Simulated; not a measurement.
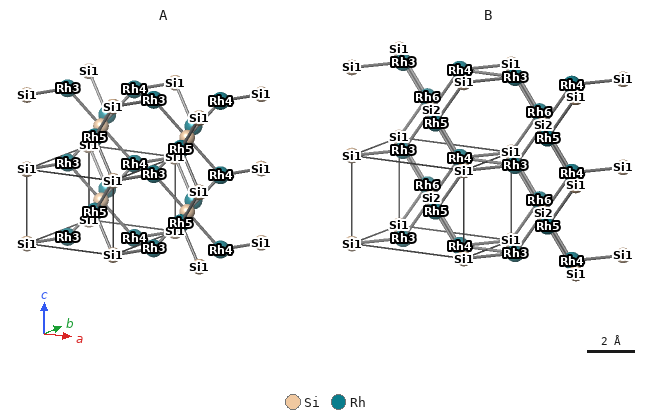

Two geometries of crystalline SiRh₂ (built on the marcasite_58 type) (coarse preliminary run), drawn at one scale. One is the start of a relaxation, the other its converged end. The picture is a ball-and-stick view of the cell of the calculation, repeated 2 × 1 × 2 with one cell outlined, seen from a free direction.

These are results of an electronic-structure code, DFT PBE, scalar-relativistic, plane waves, PAW, not measurements. (plane-wave cutoff 420 eV; k-point mesh 4 × 4 × 6; occupations gaussian; smearing width 0.1 eV; no spin polarisation; cell and atoms relaxed; force threshold 0.04 eV/Å; at most 70 steps)

> Which geometry has the lower energy?

Structure B is the relaxed one. Case: marcasite type (Pnnm, No. 58). The largest moves relative to the cell, 0.55 Å, are those of Rh3, Rh4, Rh5 and Rh6. Rh5 goes along [1 −3 0]. Si stays in place. The drawn cell changes as follows: a 4.332 → 5.629 Å (+29.9 %), b 5.287 → 4.024 Å (−23.9 %), c 3.300 → 3.912 Å (+18.5 %); the volume changes by +17.2 %. Among the contacts that change: Si1–Rh3 3.397 → 2.447 Å, Rh3–Rh4 2.158 → 2.785 Å, Rh3–Rh6 3.146 → 2.806 Å, Si1–Rh3 (another image) 2.182 → 2.447 Å. New bonds form: Si1–Rh3 (3.40 → 2.45 Å), Si1–Rh4 (3.40 → 2.45 Å), Si2–Rh5 (3.40 → 2.45 Å), Si2–Rh6 (3.40 → 2.45 Å). Among the angles between lasting bonds that change: Si1–Rh3–Rh4 103.0° → 55.3°, Rh3–Si1–Rh5 88.1° → 109.5°, Rh3–Si1–Rh6 91.9° → 70.5°. The space group (tolerance 0.01 Å) goes from Pnnm (No. 58) to Immm (No. 71). Over 13 accepted moves (15 points after the start) the energy falls by 6.234 eV per cell of the calculation. The largest force component goes from 4.5 to 0.011 eV/Å. The pressure goes from 68.67 to −0.15 GPa. The SCF was repeated twice at an unchanged geometry on a basis and grid sized afresh for the cell, which shifted the energy by 0.440 eV per cell of the calculation at most. The run took 2.2 min on 1 thread of Arm Neoverse V1, on a shared host, peak memory 0.41 GiB.
